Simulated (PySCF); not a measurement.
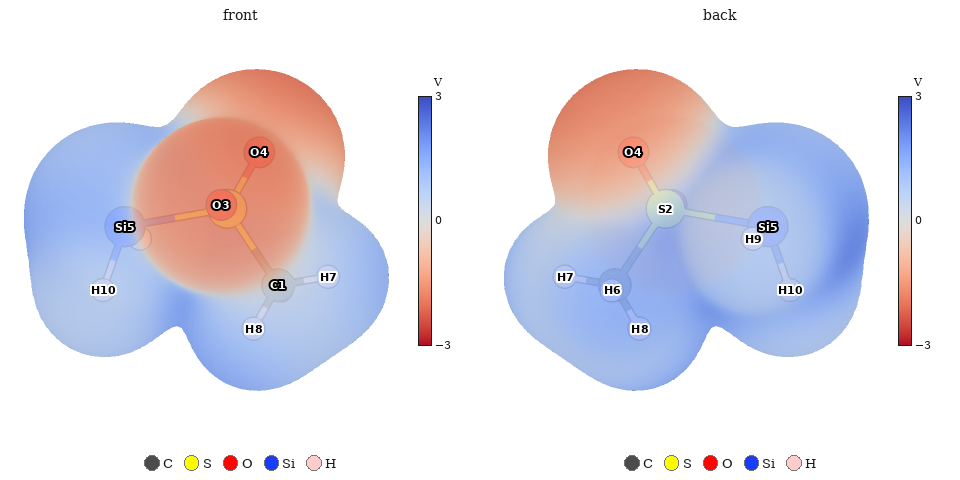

Figure. CH5O2SSi (SMILES CS(=O)(=O)[SiH2]) (doublet). The electrostatic potential painted on the density surface at 0.002 e/bohr³, seen from the front and from behind; the colour scale runs from red (negative) to blue (positive).

Geometry: GFN2-xTB.

Level of theory: UKS B3LYP, pcH-1 on C H O S Si, non-relativistic, mean-field spin-orbit, GIAO in PySCF 2.14.0, density-fitted response routines.

```tsv
atom	x (Å)	y (Å)	z (Å)
C	-1.1751	0.3679	-0.4282
S	-0.0834	-0.4564	0.8010
O	-0.2187	0.2738	2.0423
O	-0.4337	-1.8599	0.8016
Si	1.9889	-0.2285	0.0448
H	-1.0539	-0.1363	-1.3777
H	-2.1870	0.2593	-0.0600
H	-0.8938	1.4111	-0.4818
H	1.9269	-0.8502	-1.2811
H	2.1388	1.2239	-0.0833
```

**Where is the surface potential most negative and most positive?**

The most negative region (about −1.8 V) lies over O3 and O4, the most positive (about +2.0 V) over Si5.

The PySCF run behind this (10 atoms in its input) took 34 s on one thread of Arm Neoverse V1, with a peak memory of 0.74 GiB. The host was shared with other jobs, which can slow a run.
